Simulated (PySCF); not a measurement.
```yaml
atoms:
  - { symbol: C, position_ang: [2.9446, 1.0227, 0.3659] }
  - { symbol: C, position_ang: [2.3784, 0.0898, -0.1393] }
  - { symbol: Si, position_ang: [1.4354, -1.2723, -0.9583] }
  - { symbol: S, position_ang: [-0.4707, -0.5194, -1.5985] }
  - { symbol: Si, position_ang: [-1.3956, 0.1201, 0.2346] }
  - { symbol: N, position_ang: [-2.9438, 0.6120, -0.3002] }
  - { symbol: H, position_ang: [3.4544, 1.8285, 0.8114] }
  - { symbol: H, position_ang: [1.2314, -2.3542, 0.0017] }
  - { symbol: H, position_ang: [2.0798, -1.6707, -2.1996] }
  - { symbol: H, position_ang: [-0.5321, 1.1425, 0.8249] }
  - { symbol: H, position_ang: [-1.5521, -1.0197, 1.1299] }
  - { symbol: H, position_ang: [-3.5761, 1.0742, 0.3299] }
  - { symbol: H, position_ang: [-3.0581, 0.9470, -1.2428] }
```

Geometry: GFN2-xTB.

Level of theory: PBE0/def2-SVPD, SCF density, gas phase (PySCF 2.14.0).

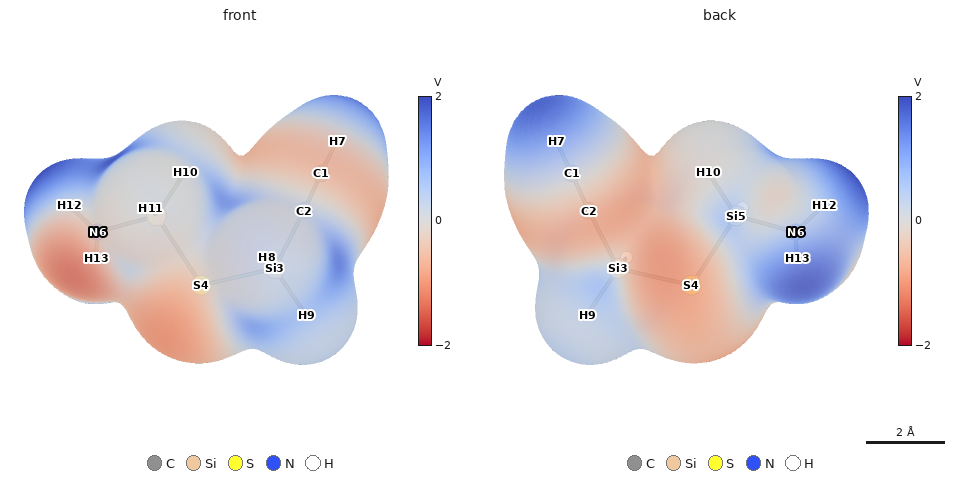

C$_{2}$H$_{7}$NSSi$_{2}$. The electrostatic potential painted on the density surface at 0.002 e/bohr³, seen from the front and from behind; the colour scale runs from red (negative) to blue (positive).

Describe the electrostatic potential map.

Answer. The most negative region (about −1.2 V) lies over N6, the most positive (about +1.8 V) over Si5 and H12. N6 is a likely acceptor of a hydrogen bond.

What dipole moment does the calculation give?

Answer. Its dipole moment is 1.80 D.

Run time: the TDDFT PBE0/def2-SVPD run behind this (13 atoms in its input) needed 96 s on one thread of Intel Xeon at 2.5 GHz, with a peak memory of 0.78 GiB. The host was shared with other jobs, which can slow a run.
